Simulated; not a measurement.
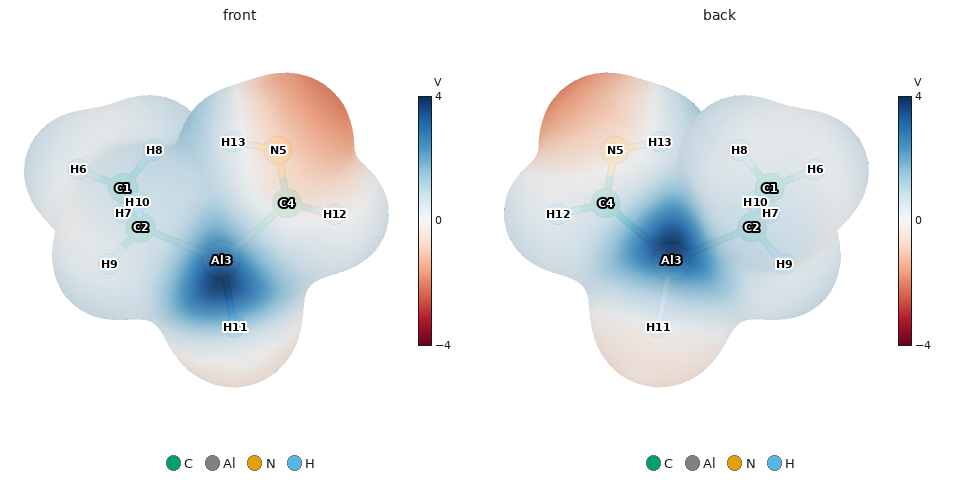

The picture shows: C3H8AlN. The molecular electrostatic potential painted on the density surface at 0.002 e/bohr³, seen from the front and from behind; red is negative and blue positive.

Geometry: PBE0-D4/def2-TZVP.

Level of theory: RKS PBE0-D4/def2-TZVPP.

```json
{"atom": "C", "x (Å)": "-1.1287", "y (Å)": "0.3800", "z (Å)": "1.3208"}
{"atom": "C", "x (Å)": "0.3758", "y (Å)": "0.1405", "z (Å)": "1.1298"}
{"atom": "Al", "x (Å)": "0.7625", "y (Å)": "-1.1029", "z (Å)": "-0.3365"}
{"atom": "C", "x (Å)": "0.5696", "y (Å)": "-0.3463", "z (Å)": "-2.1633"}
{"atom": "N", "x (Å)": "0.3011", "y (Å)": "0.8852", "z (Å)": "-2.3720"}
{"atom": "H", "x (Å)": "-1.3294", "y (Å)": "1.0850", "z (Å)": "2.1328"}
{"atom": "H", "x (Å)": "-1.6604", "y (Å)": "-0.5442", "z (Å)": "1.5657"}
{"atom": "H", "x (Å)": "-1.5967", "y (Å)": "0.7876", "z (Å)": "0.4199"}
{"atom": "H", "x (Å)": "0.8096", "y (Å)": "-0.2462", "z (Å)": "2.0582"}
{"atom": "H", "x (Å)": "0.8777", "y (Å)": "1.0987", "z (Å)": "0.9466"}
{"atom": "H", "x (Å)": "1.1506", "y (Å)": "-2.6299", "z (Å)": "-0.1155"}
{"atom": "H", "x (Å)": "0.6808", "y (Å)": "-0.9393", "z (Å)": "-3.0824"}
{"atom": "H", "x (Å)": "0.2079", "y (Å)": "1.3970", "z (Å)": "-1.4894"}
```

Question: Where is the surface potential most negative and most positive?

Answer: The most negative region (about −1.9 V) lies over N5, the most positive (about +3.8 V) over Al3. N5 is a likely acceptor of a hydrogen bond.

The PBE0-D4/def2-TZVPP single point behind this (13 atoms in its input) took 1.1 s of wall time on 4 threads of AMD EPYC 9R45. Command: `dft run in.yaml --threads 4 --pin off --events-out ev --progress --plain --max-ram 10444MiB`. The host was shared with other jobs. The program was a development build.
